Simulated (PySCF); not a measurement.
Geometry relaxation, with input and output: Si2H4O

System: Si2H4O.
Method: RKS PBE0-D4/def2-TZVP, density fitting (PySCF 2.14.0).

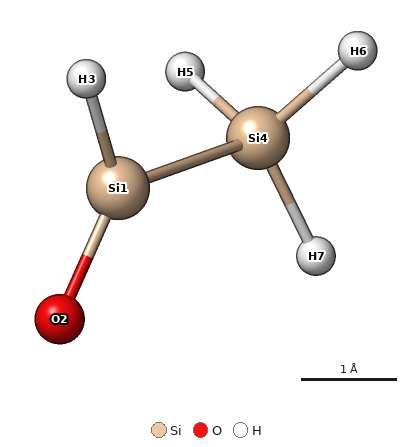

Figure 1. The starting structure (ball-and-stick view, seen at a tilt; atoms are numbered from 1 in the order of the input). Bond lengths as drawn: H–Si 1.48 to 1.50 Å, O–Si 1.52 Å and Si–Si 2.35 Å.

## The input
```python
import json, numpy as np
from pyscf import gto, scf, dft, mp, cc
EV, BOHR = 27.211386245988, 0.529177210903
mol = gto.M(atom="""
Si -1.048808 -0.024800 -0.572968
O -1.216146 -0.784032 -1.880664
H -2.150386 0.081524 0.432997
Si 0.908950 1.136757 0.005760
H 0.695555 2.581748 -0.273863
H 1.156883 0.960708 1.461752
H 2.049315 0.617957 -0.786088
""", basis="def2-tzvp", charge=0, spin=0, max_memory=7225, verbose=0)
def mean_field(mol, dm=None):
    mf = dft.RKS(mol, xc="pbe0").density_fit()
    mf.conv_tol = 1e-9; mf.grids.level = 4
    mf.kernel(dm0=dm)
    if not mf.converged: mf = mf.newton().run(mf.mo_coeff, mf.mo_occ)
    assert mf.converged
    return mf
def d4(mol):
    from pyscf.dispersion.dftd4 import DFTD4Dispersion
    real = gto.M(atom=[(mol.atom_pure_symbol(i), mol.atom_coord(i)) for i in range(7)], unit='B', charge=mol.charge, spin=None, basis='def2-svp', verbose=0)
    r = DFTD4Dispersion(real, xc="pbe0", atm=True).get_dispersion(grad=True); return r["energy"], r["gradient"]
def energy_and_gradient(mol, dm=None):
    mf = mean_field(mol, dm); e, g = d4(mol)
    return mf, (mf.e_tot + e) * EV, (mf.nuc_grad_method().kernel()[:7] + g) * EV / BOHR
out = {}
# rational-function steps on a BFGS-updated Hessian; the first Hessian (eV/A^2) comes from GFN2-xTB
H = np.load("h0.npy"); x = mol.atom_coords(unit="A").ravel(); dm = old = None; trust = 0.2; steps = []
for it in range(90):
    mol.set_geom_(x.reshape(-1, 3), unit="A"); mf, e, g = energy_and_gradient(mol, dm); g = g.ravel(); dm = mf.make_rdm1()
    print(f"relax step {it + 1}: E = {e:.6f} eV, largest force component {abs(g).max():.4f} eV/A", flush=True); steps.append([e, x.reshape(-1, 3).tolist(), (-g).reshape(-1, 3).tolist()])
    if abs(g).max() < 0.008: out['converged'] = True; break
    if old is not None:
        s, z = x - old[0], g - old[1]
        if s @ z > 1e-8: H = H + np.outer(z, z) / (s @ z) - np.outer(H @ s, H @ s) / (s @ H @ s)
        trust = max(0.03, trust / 2) if e > old[2] + 1e-4 else min(0.35, trust * 1.3)
    w, V = np.linalg.eigh(H); w = np.maximum(abs(w), 0.08); f = V.T @ g; M = np.diag(np.append(w, 0.0)); M[-1, :-1] = M[:-1, -1] = f
    dx = V @ (-f / (w - np.linalg.eigvalsh(M)[0])); big = np.linalg.norm(dx.reshape(-1, 3), axis=1).max(); dx *= min(1, trust / big)
    old = (x, g, e); x = x + dx
out.update(energy=e, forces=steps[-1][2], positions=steps[-1][1], steps=steps)
out['s2'] = mf.spin_square()[0]; out['nelec'] = mol.nelec
print(f"Total energy {out['energy']:.6f} eV, <S^2> {out['s2']:.4f}")
json.dump(out, open("out.json", "w"), default=float)
```

Machine: 4 threads of Intel Xeon, 31 GiB of memory available, shared host.

Command:
```bash
OMP_NUM_THREADS=4 python run.py
```

## What the program printed
```
relax step 1: E = -17859.517644 eV, largest force component 0.0700 eV/A
relax step 2: E = -17859.518343 eV, largest force component 0.0129 eV/A
relax step 3: E = -17859.518480 eV, largest force component 0.0106 eV/A
relax step 4: E = -17859.518799 eV, largest force component 0.0353 eV/A
relax step 5: E = -17859.519055 eV, largest force component 0.0337 eV/A
relax step 6: E = -17859.519362 eV, largest force component 0.0097 eV/A
relax step 7: E = -17859.519571 eV, largest force component 0.0356 eV/A
relax step 8: E = -17859.519730 eV, largest force component 0.0075 eV/A
```

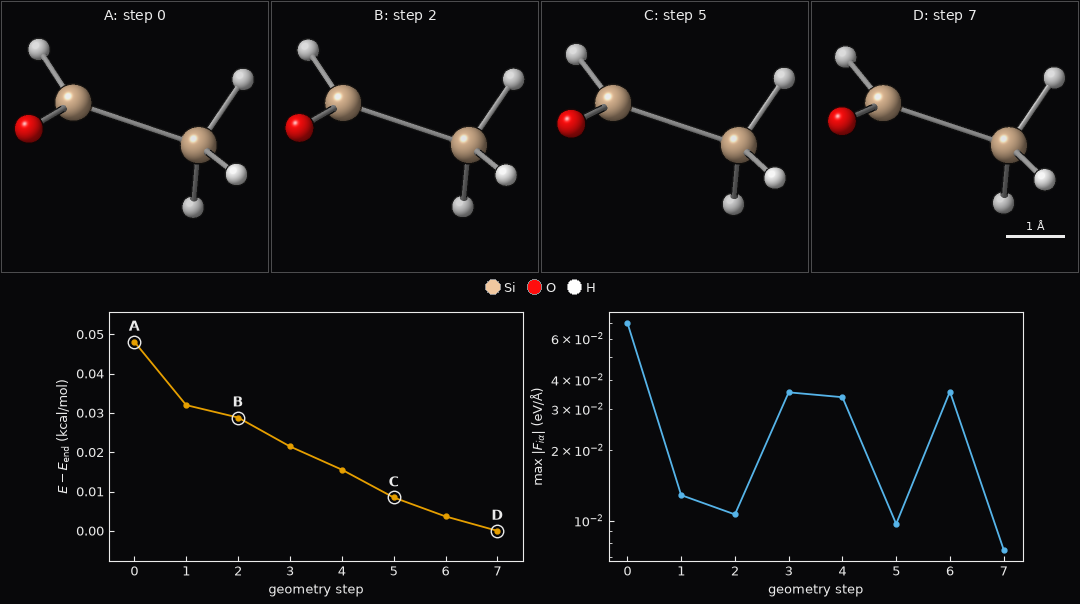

Figure 2. Frames of the relaxation (ball-and-stick view, seen at a tilt) above the curves, on which the letters mark them (the first geometry is step 0 here and step 1 in the log).

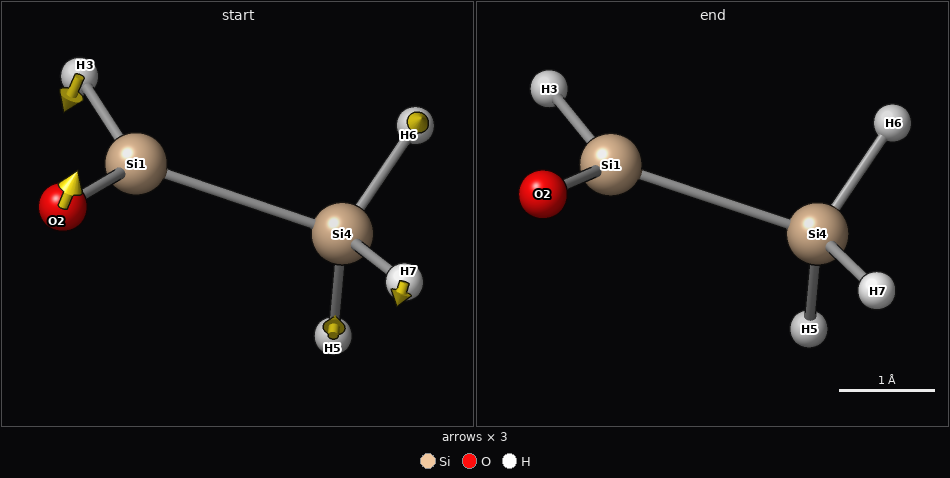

Figure 3. Before (left) and after (right) the relaxation, at one scale (ball-and-stick view, seen at a tilt). The yellow arrows give the displacements, magnified 3 times. The largest moves after the best rigid fit, 0.16 Å, are those of O2 and H3. Largest moves by element: H 0.16 Å, O 0.16 Å, Si 0.01 Å. The energy falls by 0.05 kcal/mol in 7 geometry steps. Largest force component: 0.07 eV/Å at the start, 0.0075 eV/Å at the end. (Atoms are counted from 1 in the order of the input.)

```
Total energy -17859.519730 eV, <S^2> 0.0000
```

## Trajectory as extended XYZ (Å, eV, eV/Å), 8 frames, from step=1 to step=8
```
7
Properties=species:S:1:pos:R:3:forces:R:3 step=1 energy=-17859.51764
Si   -1.0488   -0.0248   -0.5730   -0.0225   0.0700  -0.0249
O    -1.2161   -0.7840   -1.8807    0.0068  -0.0246   0.0131
H    -2.1504    0.0815    0.4330   -0.0092  -0.0243   0.0043
Si    0.9090    1.1368    0.0058    0.0516  -0.0253   0.0188
H     0.6956    2.5817   -0.2739   -0.0190  -0.0056  -0.0039
H     1.1569    0.9607    1.4618   -0.0007   0.0036  -0.0033
H     2.0493    0.6180   -0.7861   -0.0060   0.0067  -0.0028
7
Properties=species:S:1:pos:R:3:forces:R:3 step=2 energy=-17859.51834
Si   -1.0495   -0.0158   -0.5710    0.0014  -0.0058  -0.0122
O    -1.2076   -0.7912   -1.8707    0.0032   0.0000   0.0067
H    -2.1570    0.0847    0.4296    0.0014   0.0055   0.0020
Si    0.9150    1.1362    0.0097   -0.0129   0.0066  -0.0003
H     0.6904    2.5799   -0.2705    0.0037  -0.0055   0.0056
H     1.1650    0.9605    1.4646    0.0045   0.0009   0.0040
H     2.0522    0.6222   -0.7886   -0.0007  -0.0008  -0.0044
7
Properties=species:S:1:pos:R:3:forces:R:3 step=3 energy=-17859.51848
Si   -1.0481   -0.0136   -0.5692   -0.0013  -0.0092  -0.0044
O    -1.2021   -0.7981   -1.8639    0.0027   0.0047   0.0106
H    -2.1585    0.0955    0.4275    0.0006   0.0040  -0.0035
Si    0.9160    1.1381    0.0129   -0.0031   0.0024  -0.0063
H     0.6905    2.5825   -0.2610    0.0011   0.0012   0.0034
H     1.1717    0.9584    1.4666    0.0013  -0.0031   0.0005
H     2.0501    0.6274   -0.7922   -0.0007   0.0012   0.0007
7
Properties=species:S:1:pos:R:3:forces:R:3 step=4 energy=-17859.51880
Si   -1.0464   -0.0087   -0.5655   -0.0079  -0.0210  -0.0173
O    -1.1878   -0.8203   -1.8454    0.0001   0.0204   0.0353
H    -2.1681    0.1289    0.4159    0.0048   0.0000  -0.0126
Si    0.9177    1.1417    0.0174    0.0141  -0.0024  -0.0045
H     0.6879    2.5894   -0.2335   -0.0028   0.0052   0.0025
H     1.1885    0.9431    1.4665   -0.0043  -0.0046  -0.0111
H     2.0450    0.6445   -0.8063   -0.0040   0.0038   0.0079
7
Properties=species:S:1:pos:R:3:forces:R:3 step=5 energy=-17859.51906
Si   -1.0464   -0.0056   -0.5658   -0.0092  -0.0160  -0.0177
O    -1.1821   -0.8343   -1.8353   -0.0004   0.0184   0.0337
H    -2.1751    0.1519    0.4044    0.0053  -0.0016  -0.0116
Si    0.9184    1.1429    0.0178    0.0167  -0.0001  -0.0005
H     0.6839    2.5941   -0.2100   -0.0022  -0.0017   0.0018
H     1.1992    0.9246    1.4625   -0.0055  -0.0039  -0.0146
H     2.0412    0.6590   -0.8198   -0.0047   0.0060   0.0087
7
Properties=species:S:1:pos:R:3:forces:R:3 step=6 energy=-17859.51936
Si   -1.0471   -0.0036   -0.5689   -0.0025   0.0015  -0.0089
O    -1.1794   -0.8499   -1.8265   -0.0004   0.0012   0.0097
H    -2.1818    0.1749    0.3897    0.0006  -0.0004  -0.0018
Si    0.9188    1.1431    0.0154    0.0055   0.0028   0.0046
H     0.6784    2.5974   -0.1863   -0.0010  -0.0065   0.0015
H     1.2063    0.9010    1.4546   -0.0020  -0.0013  -0.0066
H     2.0393    0.6759   -0.8337   -0.0003   0.0033   0.0008
7
Properties=species:S:1:pos:R:3:forces:R:3 step=7 energy=-17859.51957
Si   -1.0473   -0.0012   -0.5725   -0.0095  -0.0185  -0.0300
O    -1.1745   -0.8693   -1.8164    0.0025   0.0208   0.0356
H    -2.1890    0.1997    0.3742    0.0080  -0.0010  -0.0081
Si    0.9194    1.1434    0.0133   -0.0008   0.0044   0.0014
H     0.6733    2.5995   -0.1680    0.0007  -0.0073   0.0026
H     1.2116    0.8826    1.4481    0.0005   0.0001  -0.0024
H     2.0387    0.6909   -0.8451   -0.0015   0.0016  -0.0002
7
Properties=species:S:1:pos:R:3:forces:R:3 step=8 energy=-17859.51973
Si   -1.0474    0.0003   -0.5783   -0.0006  -0.0046  -0.0075
O    -1.1732   -0.8807   -1.8125    0.0030   0.0023   0.0051
H    -2.1922    0.2152    0.3605   -0.0001   0.0024   0.0000
Si    0.9198    1.1423    0.0109   -0.0014   0.0031  -0.0014
H     0.6679    2.5999   -0.1491    0.0024  -0.0066   0.0029
H     1.2168    0.8625    1.4412    0.0021   0.0012  -0.0021
H     2.0382    0.7052   -0.8570   -0.0055   0.0018   0.0019
```

## Summary

- outcome: converged
- total energy: −17859.5197 eV
- largest force (length of the vector) at the end: 0.009 eV/Å
- wall time: 27 s (CPU time 91 s)
- peak memory: 1.2 GiB
